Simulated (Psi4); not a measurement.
**Single-point calculation, with input and output: C3H9Al**

- system: C3H9Al
- method: MP2/cc-pVDZ, RHF (Psi4 1.11)

The geometry comes from this level: PBE0-D4/def2-TZVP.

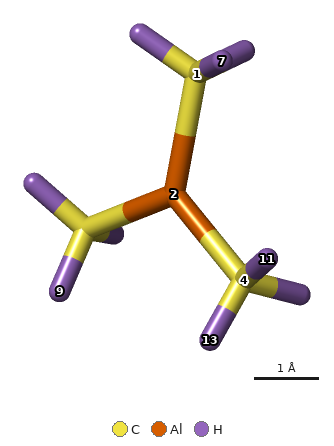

The input geometry (stick view, seen at a tilt; atoms are numbered from 1 in the order of the input). Sticks mark near contacts. Bond lengths as drawn: Al–C 1.96 Å and C–H 1.09 to 1.10 Å.

## The input (job.py)
```python
import psi4

psi4.set_memory(1600000000)
psi4.set_num_threads(1)
psi4.set_output_file('c3h9al.out', False)

mol = psi4.geometry("""
0 1
C     -0.93371368     3.22032008    -1.56384285
Al     0.07591030    -0.00676522    -0.05841143
C      2.30805480    -0.05140055     2.89373761
C     -1.29690014    -3.17589262    -1.38944003
H      0.49767827     4.69247343    -1.32862864
H     -2.65574551     3.92084156    -0.64541706
H     -1.36799164     3.05797371    -3.57800744
H      3.62251049     1.54337712     2.92166777
H      3.40653370    -1.79614689     3.03705444
H      1.18455592     0.08222198     4.63141638
H     -1.71934842    -3.07416867    -3.41006748
H     -3.08250236    -3.62789621    -0.43707476
H     -0.03902284    -4.78493773    -1.07296760
units bohr
symmetry c1
""")

psi4.set_options(dict(basis='cc-pVDZ', puream=True, scf_type='df', num_frozen_docc=8))

energy_value, wavefunction = psi4.energy("mp2", molecule=mol, return_wfn=True)
print(f'total energy {energy_value:.8f} hartree = {energy_value * 27.211386:.5f} eV')
```

Hardware: 1 thread of AMD EPYC (Zen 5), 16 GiB of memory available, shared host.

Launched with:
```bash
python job.py
```

## Output
```
Psi4 1.11 release

   => Loading Basis Set <=

    Name: CC-PVDZ
    Role: ORBITAL
    Keyword: BASIS

         ---------------------------------------------------------
                                   SCF
                              RHF Reference
                        1 Threads,   1525 MiB Core
         ---------------------------------------------------------

  ==> Geometry <==

    Molecular point group: c1
    Full point group: C1

    Geometry (in Bohr), charge = 0, multiplicity = 1:

       Center              X                  Y                   Z               Mass
    ------------   -----------------  -----------------  -----------------  -----------------
         C           -0.972892851166     3.223822653810    -1.533702454082    12.000000000000
         AL           0.036731128834    -0.003262646190    -0.028271034082    26.981538530000
         C            2.268875628834    -0.047897976190     2.923878005918    12.000000000000
         C           -1.336079311166    -3.172390046190    -1.359299634082    12.000000000000
         H            0.458499098834     4.695976003810    -1.298488244082     1.007825032230
         H           -2.694924681166     3.924344133810    -0.615276664082     1.007825032230
         H           -1.407170811166     3.061476283810    -3.547867044082     1.007825032230
         H            3.583331318834     1.546879693810     2.951808165918     1.007825032230
         H            3.367354528834    -1.792644316190     3.067194835918     1.007825032230
         H            1.145376748834     0.085724553810     4.661556775918     1.007825032230
         H           -1.758527591166    -3.070666096190    -3.379927084082     1.007825032230
         H           -3.121681531166    -3.624393636190    -0.406934364082     1.007825032230
         H           -0.078202011166    -4.781435156190    -1.042827204082     1.007825032230

  Running in c1 symmetry.

  Rotational constants: A =      0.16632  B =      0.16618  C =      0.08712 [cm^-1]
  Rotational constants: A =   4986.11962  B =   4981.82099  C =   2611.76507 [MHz]
  Nuclear repulsion =  151.162172790346915

  Charge       = 0
  Multiplicity = 1
  Electrons    = 40
  Nalpha       = 20
  Nbeta        = 20

  ==> Algorithm <==

  SCF Algorithm Type is DF.
  DIIS enabled.
  MOM disabled.
  Fractional occupation disabled.
  Guess Type is SAD.
  Energy threshold   = 1.00e-08
  Density threshold  = 1.00e-08
  Integral threshold = 1.00e-12

  ==> Primary Basis <==

  Basis Set: CC-PVDZ
    Blend: CC-PVDZ
    Number of shells: 53
    Number of basis functions: 105
    Number of Cartesian functions: 109
    Spherical Harmonics?: true
    Max angular momentum: 2

   => Loading Basis Set <=

    Name: (CC-PVDZ AUX)
    Role: JKFIT
    Keyword: DF_BASIS_SCF

  ==> Integral Setup <==

  DFHelper Memory: AOs need 0.047 GiB; user supplied 1.118 GiB.
  SCF_SUBTYPE=INCORE selected. In-core MEM_DF algorithm will be used.
  Using in-core AOs.

  ==> MemDFJK: Density-Fitted J/K Matrices <==

    J tasked:                   Yes
    K tasked:                   Yes
    wK tasked:                   No
    Memory [MiB]:              1144
    Algorithm:                 Core
    Schwarz Cutoff:           1E-12
    Mask sparsity (%):       0.6531
    Fitting Condition:        1E-10

   => Auxiliary Basis Set <=

  Basis Set: (CC-PVDZ AUX)
    Blend: CC-PVDZ-JKFIT
    Number of shells: 189
    Number of basis functions: 529
    Number of Cartesian functions: 598
    Spherical Harmonics?: true
    Max angular momentum: 3

  Minimum eigenvalue in the overlap matrix is 1.3775188019E-02.
  Reciprocal condition number of the overlap matrix is 2.6357688286E-03.
    Using symmetric orthogonalization.

  ==> Pre-Iterations <==

  SCF Guess: Superposition of Atomic Densities via on-the-fly atomic UHF (no occupation information).

   -------------------------
    Irrep   Nso     Nmo
   -------------------------
     A        105     105
   -------------------------
    Total     105     105
   -------------------------

  ==> Iterations <==

                           Total Energy        Delta E     RMS |[F,P]|

   @DF-RHF iter SAD:  -359.60073493561339   -3.59601e+02   0.00000e+00
   @DF-RHF iter   1:  -360.56909642353799   -9.68361e-01   5.58354e-03 DIIS/ADIIS
   @DF-RHF iter   2:  -360.74017810659996   -1.71082e-01   2.36894e-03 DIIS/ADIIS
   @DF-RHF iter   3:  -360.77338250554976   -3.32044e-02   3.45249e-04 DIIS/ADIIS
   @DF-RHF iter   4:  -360.77514125426757   -1.75875e-03   4.59124e-05 DIIS
   @DF-RHF iter   5:  -360.77516927119524   -2.80169e-05   8.61979e-06 DIIS
   @DF-RHF iter   6:  -360.77517030628024   -1.03509e-06   1.51485e-06 DIIS
   @DF-RHF iter   7:  -360.77517034195984   -3.56796e-08   2.51800e-07 DIIS
   @DF-RHF iter   8:  -360.77517034306709   -1.10725e-09   4.37008e-08 DIIS
   @DF-RHF iter   9:  -360.77517034310279   -3.56977e-11   7.21102e-09 DIIS
  Energy and wave function converged.

  ==> Post-Iterations <==

    Orbital Energies [Eh]
    ---------------------

    Doubly Occupied:

       1A    -58.437154     2A    -11.187535     3A    -11.187527
       4A    -11.187513     5A     -4.856728     6A     -3.171961
       7A     -3.168840     8A     -3.168839     9A     -0.920183
      10A     -0.903522    11A     -0.903496    12A     -0.537119
      13A     -0.537092    14A     -0.534342    15A     -0.522827
      16A     -0.522756    17A     -0.517102    18A     -0.510000
      19A     -0.386605    20A     -0.386602

    Virtual:

      21A      0.088000    22A      0.141137    23A      0.186105
      24A      0.186135    25A      0.227089    26A      0.252902
      27A      0.252921    28A      0.278199    29A      0.278229
      30A      0.287738    31A      0.305959    32A      0.306019
      33A      0.308264    34A      0.390786    35A      0.432296
      36A      0.450411    37A      0.450421    38A      0.498674
      39A      0.499190    40A      0.591750    41A      0.591969
      42A      0.610227    43A      0.723630    44A      0.725033
      45A      0.731192    46A      0.760993    47A      0.787216
      48A      0.787727    49A      0.819114    50A      0.885737
      51A      0.885790    52A      0.898939    53A      0.917579
      54A      0.917610    55A      0.954024    56A      0.971292
      57A      1.001976    58A      1.002120    59A      1.045712
      60A      1.046136    61A      1.198254    62A      1.294387
      63A      1.310023    64A      1.310789    65A      1.366276
      66A      1.366450    67A      1.398338    68A      1.509521
      69A      1.510114    70A      1.705159    71A      1.706250
      72A      1.706263    73A      1.821179    74A      1.844480
      75A      1.844624    76A      1.906351    77A      1.910386
      78A      1.911031    79A      1.913125    80A      1.942594
      81A      1.943415    82A      1.989979    83A      1.990056
      84A      2.024218    85A      2.043916    86A      2.104059
      87A      2.105043    88A      2.250395    89A      2.284800
      90A      2.284961    91A      2.403935    92A      2.404073
      93A      2.419171    94A      2.427164    95A      2.438644
      96A      2.438903    97A      2.760687    98A      2.774190
      99A      2.774263   100A      2.815142   101A      2.818532
     102A      2.818539   103A      2.828597   104A      2.829167
     105A      2.847397

    Final Occupation by Irrep:
              A
    DOCC [    20 ]
    NA   [    20 ]
    NB   [    20 ]

  @DF-RHF Final Energy:  -360.77517034310279

   => Energetics <=

    Nuclear Repulsion Energy =            151.1621727903469150
    One-Electron Energy =                -796.7791948580012331
    Two-Electron Energy =                 284.8418517245514749
    Total Energy =                       -360.7751703431027863

Computation Completed

Properties will be evaluated at   0.000000,   0.000000,   0.000000 [a0]

Properties computed using the SCF density matrix

 Multipole Moments:

 ------------------------------------------------------------------------------------
     Multipole            Electronic (a.u.)      Nuclear  (a.u.)        Total (a.u.)
 ------------------------------------------------------------------------------------

 L = 1.  Multiply by 2.5417464519 to convert [e a0] to [Debye]
 Dipole X            :          0.2693069           -0.2690195            0.0002874
 Dipole Y            :         -0.0240794            0.0240549           -0.0000245
 Dipole Z            :         -0.2071304            0.2069712           -0.0001591
 Magnitude           :                                                    0.0003295

 ------------------------------------------------------------------------------------

	total time  =          1 seconds =       0.02 minutes

  //>>>>>>>>>>>>>>>>>>>>>>>>>>>>>>>>>>>//
  //               DFMP2               //
  //<<<<<<<<<<<<<<<<<<<<<<<<<<<<<<<<<<<//

   => Loading Basis Set <=

    Name: (CC-PVDZ AUX)
    Role: RIFIT
    Keyword: DF_BASIS_MP2

	 --------------------------------------------------------
	                          DF-MP2
	      2nd-Order Density-Fitted Moller-Plesset Theory
	              RMP2 Wavefunction,   1 Threads

	 --------------------------------------------------------

   => Auxiliary Basis Set <=

  Basis Set: (CC-PVDZ AUX)
    Blend: CC-PVDZ-RI
    Number of shells: 132
    Number of basis functions: 370
    Number of Cartesian functions: 423
    Spherical Harmonics?: true
    Max angular momentum: 3

	 --------------------------------------------------------
	                 NBF =   105, NAUX =   370
	 --------------------------------------------------------
	   CLASS    FOCC     OCC    AOCC    AVIR     VIR    FVIR
	   PAIRS       8      20      12      85      85       0
	 --------------------------------------------------------

	-----------------------------------------------------------
	 ==================> DF-MP2 Energies <====================
	-----------------------------------------------------------
	 Reference Energy          =    -360.7751703431027863 [Eh]
	 Singles Energy            =      -0.0000000000000000 [Eh]
	 Same-Spin Energy          =      -0.1095338434302985 [Eh]
	 Opposite-Spin Energy      =      -0.4000246782110146 [Eh]
	 Correlation Energy        =      -0.5095585216413130 [Eh]
	 Total Energy              =    -361.2847288647441246 [Eh]
	-----------------------------------------------------------
	 ================> DF-SCS-MP2 Energies <==================
	-----------------------------------------------------------
	 SCS Same-Spin Scale       =       0.3333333333333333 [-]
	 SCS Opposite-Spin Scale   =       1.2000000000000000 [-]
	 SCS Same-Spin Energy      =      -0.0365112811434328 [Eh]
	 SCS Opposite-Spin Energy  =      -0.4800296138532175 [Eh]
	 SCS Correlation Energy    =      -0.5165408949966503 [Eh]
	 SCS Total Energy          =    -361.2917112380994240 [Eh]
	-----------------------------------------------------------

	total time  =          0 seconds =       0.00 minutes
```

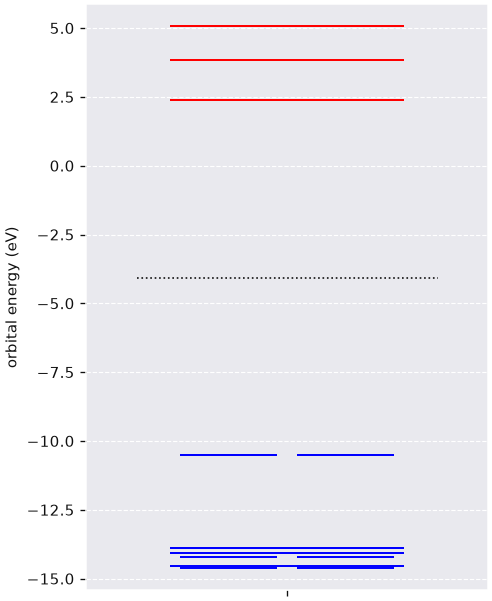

Orbital energies near the frontier (SCF reference); the dotted line parts filled from empty levels, and levels within 0.02 eV of each other stand side by side. Highest filled −10.52 eV, lowest empty 2.39 eV, 12.91 eV apart.

## Summary

| quantity | value |
| --- | --- |
| outcome | converged |
| total energy | −361.284729 hartree |
| SCF energy | −360.775170 hartree |
| MP2 energy | −361.284729 hartree |
| correlation energy | −0.509559 hartree |
| basis functions | 105 |
| HOMO of the SCF reference | −10.52 eV |
| LUMO of the SCF reference | 2.39 eV |
| wall time | 2 s |
| peak memory | 0.28 GiB |
